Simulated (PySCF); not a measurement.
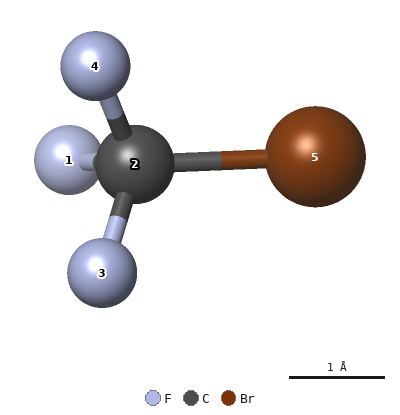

Starting structure of CBrF$_{3}$. The picture is a ball-and-stick view, seen at a tilt.

The start comes from MMFF94s.

Computed with PBE0-D3(BJ)/def2-SVP geometry optimisation, gas phase (PySCF).

```xyz
5

F    -0.6003   -0.6158   -1.0898
C    -0.0899    0.0037   -0.0006
F    -0.6146   -0.5955    1.0931
F    -0.5293    1.2833   -0.0154
Br    1.8341   -0.0757    0.0127
```

### What does the optimiser find from here?

The largest moves after the best rigid fit, 0.027 Å, are those of F1, F3 and F4. By element the largest moves are F 0.027 Å, C 0.026 Å, Br 0.020 Å. Near-neighbour distances that change, for instance: C2–F3 1.353 → 1.318 Å, C2–Br5 1.926 → 1.931 Å. The energy falls by 0.094 eV in 4 geometry steps. Cost: 13 s on 1 thread of Arm Neoverse V2 (shared host).

Final geometry:

```xyz
5

F    -0.5848   -0.6054   -1.0706
C    -0.1157    0.0047   -0.0008
F    -0.5988   -0.5853    1.0739
F    -0.5144    1.2605   -0.0150
Br    1.8138   -0.0745    0.0125
```
